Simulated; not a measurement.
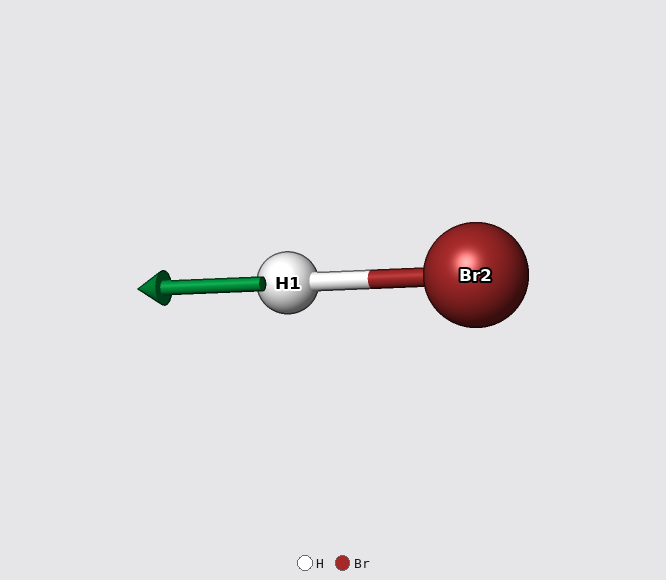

The arrows show one normal mode. Harmonic vibrations computed with RKS PBE0-D4/def2-TZVP at a stationary point of the same level.

> What kind of motion is it?

Mostly Br–H stretching.

> Estimate its harmonic wavenumber.

2668 cm⁻¹; it is mode 1 of 1 counted from the lowest.

Cost: the PBE0-D4/def2-TZVP vibrational analysis behind this (2 atoms in its input) took 6.5 s of wall time on 8 threads of Intel Xeon at 2.5 GHz. The host was shared, and the program was a development build.
